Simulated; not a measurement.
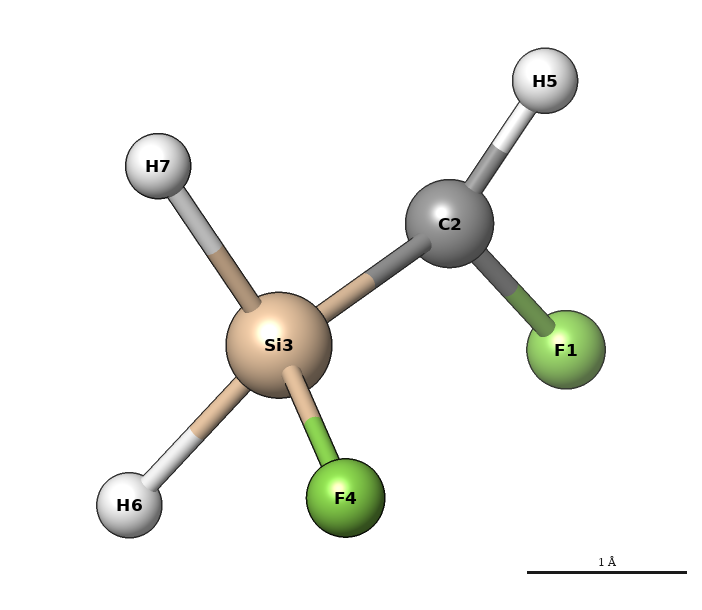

The view is orthographic, and the bar gives the scale. State: charge −1, singlet. The computed structure is the end point of a PBE-D4/def2-SVPD optimisation. No frequency run is at hand to confirm it as a minimum.

Reconstruct the coordinates (Å) as seen: x to the right, y up, z towards the viewer, origin at the mean of the atomic positions.

```xyz
7
CH3F2Si
F    1.34  -0.25  -1.74
C    0.61   0.54  -0.79
Si  -0.47  -0.22   0.41
F   -0.05  -1.18   1.81
H    1.21   1.44  -0.55
H   -1.41  -1.23  -0.22
H   -1.23   0.90   1.08
```

The calculation behind this (7 atoms in its input) needed 14 s (wall time) on 2 threads of Arm Neoverse V2. The host was shared, and the program was a development build.
